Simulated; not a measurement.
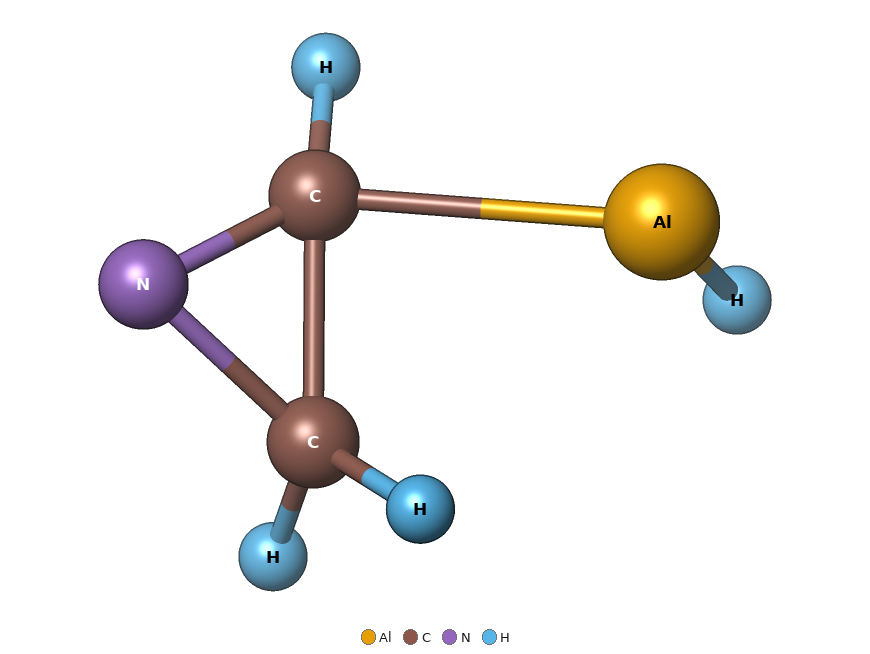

The computed structure is the end point of a PBE0-D4/def2-TZVP optimisation. No frequency run is at hand to confirm it as a minimum. Level of theory: RKS PBE0-D4/def2-TZVPP.

What is the LUMO energy (Kohn–Sham orbital)?

Answer. −2.47 eV.

What is the HOMO energy (Kohn–Sham orbital)?

Answer. −5.81 eV.

What is the dispersion correction?

Answer. −12.6 kJ/mol.

The PBE0-D4/def2-TZVPP run behind this (8 atoms in its input) took 2.2 s on 2 threads of Intel Xeon Platinum 8488C. The host was shared with other jobs. The program was a development build.
